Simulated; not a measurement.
# Br on Mg(0001), hcp start, 2x2 cell: work function, bands and core levels, part 3 of 3

Wanted: core-level shifts and unfolded surface bands for Br on Mg(0001), hcp start, 2x2 cell.

DFT, PBE, plane-wave PAW, default files, scalar-relativistic.

So far, work function, upper face (eV): step 2 (layer-resolved bands, DOS and potential) 4.17.

## Step 4: Density and potential on the grid

The density, the localisation function and the potential are written on the grid, to look at the bonding.

Input file input.yaml:

```yaml
crystal:
  lattice:
    - [6.38, 0.0, 0.0]
    - [3.19, 5.5252420761, 0.0]
    - [0.0, 0.0, 24.535]
  atoms:
    - { symbol: Br, position: [0.3335544398, 0.3333280073, 0.7073042585] }
    - { symbol: Mg, position: [8.53611e-05, -1.8294e-06, 0.6194898803] }
    - { symbol: Mg, position: [0.5064143267, -0.0127057339, 0.6268864841] }
    - { symbol: Mg, position: [-0.0126240229, 0.5063413674, 0.6268856746] }
    - { symbol: Mg, position: [0.5064212963, 0.5063570503, 0.6268877064] }
    - { symbol: Mg, position: [0.8324044034, 0.3352379503, 0.5171810289] }
    - { symbol: Mg, position: [0.3333588825, 0.3333331711, 0.5207633458] }
    - { symbol: Mg, position: [0.8324096131, 0.8323849059, 0.5171827727] }
    - { symbol: Mg, position: [0.3352747612, 0.8323736319, 0.517178178] }
    - { symbol: Mg, position: [0.0, 0.0, 0.411453026] }
    - { symbol: Mg, position: [0.5, 0.0, 0.411453026] }
    - { symbol: Mg, position: [0.0, 0.5, 0.411453026] }
    - { symbol: Mg, position: [0.5, 0.5, 0.411453026] }
    - { symbol: Mg, position: [0.833333333, 0.333333333, 0.305685755] }
    - { symbol: Mg, position: [0.333333333, 0.333333333, 0.305685755] }
    - { symbol: Mg, position: [0.833333333, 0.833333333, 0.305685755] }
    - { symbol: Mg, position: [0.333333333, 0.833333333, 0.305685755] }
kpoints:
  mp_grid: { grid: [6, 6, 1] }
scf:
  occupations: { method: fermi_dirac, width: 0.05 }
  n_extra_bands: 14
hamiltonian:
  xc: pbe
  pseudopotentials: { kind: paw }
output:
  forces: true
  write_density: true
  write_potential: true
  elf: true
  volumetric_format: npy
efield:
  axis: 3
  dipole_correction: true
```

On the command line:

```console
$ dft run input.yaml --threads 8 --pin off --max-ram 20480MiB --backend cpu --events-out ev --progress --plain --runs-dir out
```

Numbers of over 12 decimals in the logs are rounded to 6 here.

What it wrote:

```text
[...]
Crystal: 17 atoms, lattice volume = 864.884 Å³
Basis set: ecut = 420 eV, 16929 PW (Γ), exchange–correlation on 90×90×360 points (8 copies of the dense FFT grid, shifted against one another)
Bands: 98, of which v1, the nominal top of the filled ones, is band 84 counted from 1 (83 counted from 0)
Symmetry: 1 space group operations
[...]
k-points: 20 of 36 (time reversal used)
[...]
SCF iter   1: F=—  HF=-33563.726903 eV  |F-HF|=—  |Δ(HF+E_count)|=         —  Δρ=1.45e-3  dr2=4.07e-1  ethr=1.77e-3  p=-0.092 e·Å  D=-1.93e-2 V/Å  ΔV_dip=0.47 eV  dr2_dipole=1.74e-1  V_vac-E_F(+/−)=4.24/3.77 eV  ⟨swp⟩=14.7  Hψ=10905  notcnv=0  defer=15
[...]
SCF iter   7: F=-33563.705698 eV  HF=-33563.705698 eV  |F-HF|=3.62e-9  |Δ(HF+E_count)|=   1.66e-7  Δρ=8.64e-7  dr2=1.55e-8  ethr=5.99e-11  p=-0.078 e·Å  D=-1.62e-2 V/Å  ΔV_dip=0.40 eV  dr2_dipole=1.38e-9  V_vac-E_F(+/−)=4.17/3.77 eV  ⟨swp⟩=23.8  Hψ=13993  notcnv=0
SCF 1 converged in 7 iterations: F = -33563.705698 eV  dr2 = 1.55e-8
[...]
SCF converged after 7 iterations
Free energy (F): -33563.705698 eV
[...]
Internal energy: -33563.642420 eV  (E = F + TS)
E sigma→0 (E₀):  -33563.674059 eV
Entropy (-TS):   -0.063278 eV (-3.722 meV/atom)
Fermi energy:    0.473756 eV
Dipole field:    D = -0.016274 V/Å  (p = -0.077782 e·Å, saw-weighted, corrected)
Work function:   Φ+ = 4.1736 eV   Φ− = 3.7742 eV
[...]
--- Forces (eV/Å), atoms counted from 1 ---
  atom   1  Br    -0.00079900     0.00000847    -0.01572213
  atom   2  Mg    -0.00015920    -0.00001196    -0.00971707
  atom   3  Mg     0.00010138     0.01074839     0.00747653
  atom   4  Mg     0.00952008    -0.00543761     0.00779623
  atom   5  Mg    -0.00907855    -0.00529951     0.00716456
  atom   6  Mg     0.00004300    -0.00269473     0.00338993
  atom   7  Mg     0.00003461    -0.00001242    -0.01108081
  atom   8  Mg     0.00236469     0.00134237     0.00337957
  atom   9  Mg    -0.00231774     0.00136508     0.00346133
  atom  10  Mg     0.00002247     0.00000181     0.07492382
  atom  11  Mg     0.00016001     0.07043775     0.07670610
  atom  12  Mg     0.06104314    -0.03515895     0.07672505
  atom  13  Mg    -0.06094781    -0.03528873     0.07669646
  atom  14  Mg    -0.00007772    -0.01986832    -0.08357816
  atom  15  Mg     0.00007952    -0.00000156    -0.05045877
  atom  16  Mg     0.01721057     0.00998283    -0.08357072
  atom  17  Mg    -0.01719943     0.00988665    -0.08358715
  max |Σ_I F_I| component: 4.77e-6 eV/Å
--- Band table (eV; the first three rows and the last of 20) ---
  k-point 0: bands = [... 80 lower, -0.6583, -0.5741, -0.5740, -0.5447, -0.0138, 0.6592, 0.7588, 0.7589, ... 10 higher]
  k-point 1: bands = [... 80 lower, -0.4450, -0.2941, -0.1348, 0.1127, 0.3856, 0.5910, 0.6559, 1.1859, ... 10 higher]
  k-point 2: bands = [... 80 lower, -0.2838, 0.0286, 0.2996, 0.5929, 0.7664, 1.4477, 1.5356, 1.6028, ... 10 higher]
  k-point 19: bands = [... 80 lower, -0.3779, -0.2041, 0.7624, 0.8276, 1.1726, 1.5761, 2.0842, 2.0906, ... 10 higher]
```

Elapsed: 17 s, on 8 threads of Intel Xeon Platinum 8375C at 2.90GHz (Ice Lake), shared host; peak memory 3.6 GiB.

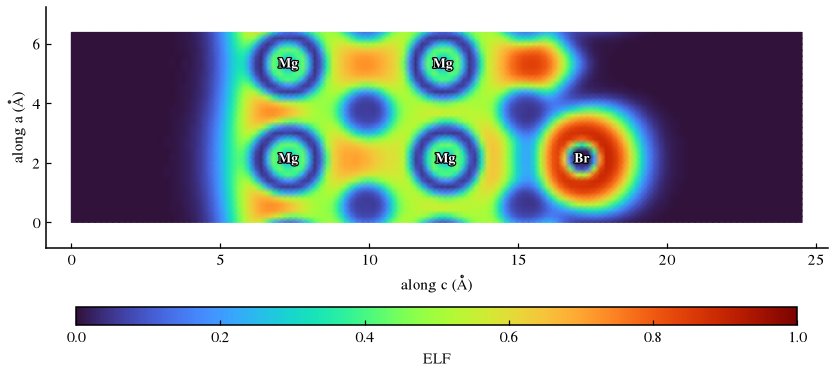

ELF in the ca plane at fractional y = 0.333, with atoms of Br and Mg within 0.2 Å of it. It is the smooth field of the valence electrons, not physical close to the nuclei.

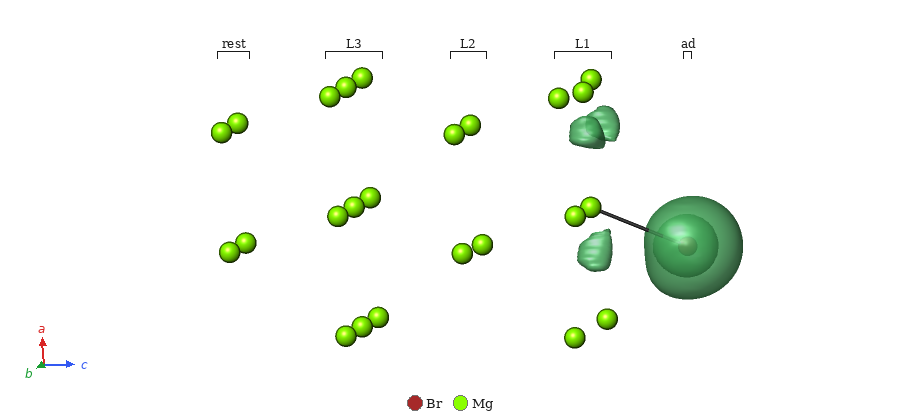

Surface of ELF = 0.82. Bonds to atoms that aren't drawn are left out.

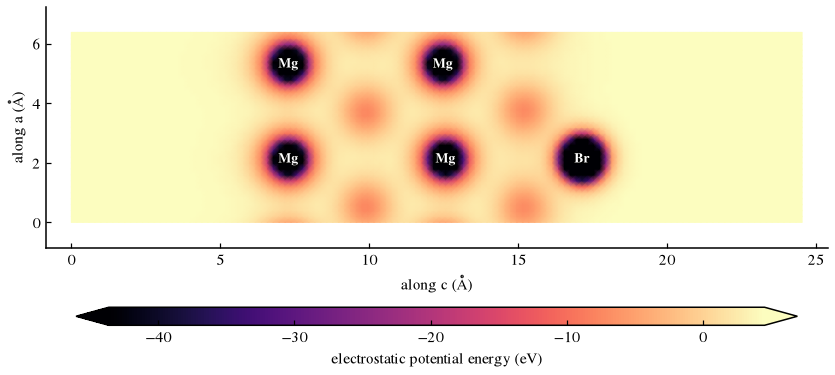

Electrostatic potential energy in the ca plane at fractional y = 0.333, with atoms of Br and Mg within 0.2 Å of it. With pseudopotentials it is smooth inside the atoms' cores, unlike the true potential.

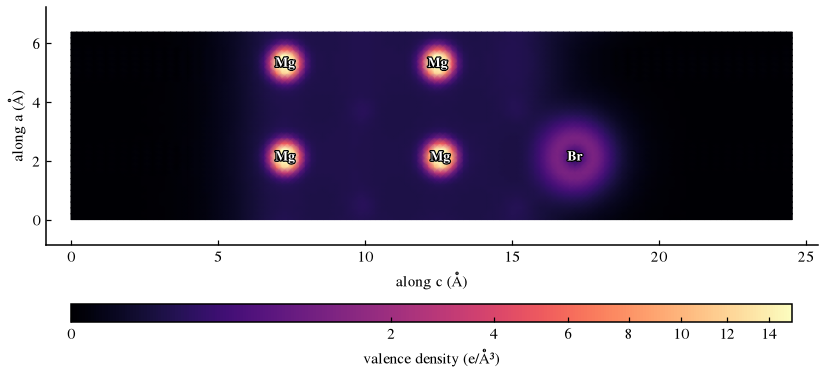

Valence density in the ca plane at fractional y = 0.333, with atoms of Br and Mg within 0.2 Å of it. It is the smooth field of the valence electrons, not physical close to the nuclei. The colour scale is stretched toward low values.

## Step 5: What came out

```yaml
work_function: 4.17 eV (other face 3.77 eV)
mg_core_shifts_among_the_listed_atoms_from_the_last_listed_one: +0.00 to +0.38 eV
```

**Reading.** The Fermi level of Br on Mg(0001), hcp start, 2x2 cell lies 4.17 eV (other face 3.77 eV) below the vacuum. No level with weight over 0.3 between −3.0 and 3.0 eV at the labelled points has over 60 % of its weight in the top region and under 6 % in the middle, the test used here for a surface state; levels near these limits can still be surface states of a thicker slab. After relaxation Br1 stands 2.02 Å above the top layer, bonded to 3 Mg atoms at 2.75 Å. Core shifts: Mg +0.00 to +0.38 eV. Among the sites run, the most bound Mg 2p level is that of Mg5 (layer 1), bonded to 9 Mg and 1 Br; the least bound, 0.38 eV shallower, that of Mg10 (layer 3), bonded to 12 Mg. At 21.2 eV the valence spectrum has its highest listed peak within 10.8 eV at 4.3 eV (Br 4p). At 1486.7 eV the valence spectrum has its highest listed peak within 13 eV at 4.4 eV (Br 4p), and the deeper Br 4s line at 15.9 eV is higher still. The shell named is the one with most of the intensity, cross sections included, not always the one with most states there. In the main run, from 1486.7 eV towards hard X-rays the Br 4s share grows by 18 points, as its cross section falls more slowly with photon energy than those of the shells it gains on. The run has no spin polarisation and ends without a clear gap; with its odd electron count, a magnetic or distorted insulating state may lie lower. The slab's own atoms span 7.9 Å, so bulk bands appear as a few quantum-well levels, and states of the two faces can mix.

[Logs are printed without paths, hosts, clocks, repeated set-up lines and the standing remarks that a program may print on its own settings, such as how far it seeks lower states.]

[Hosts, paths, dates, database ids (printed as entryN), source tags and the programs' standing remarks are cut or masked in the printed files.]

[Maps of the electrostatic potential energy from the program leave out the sawtooth potential of an applied field or a dipole correction, so their vacuum need not be flat; work functions include it.]
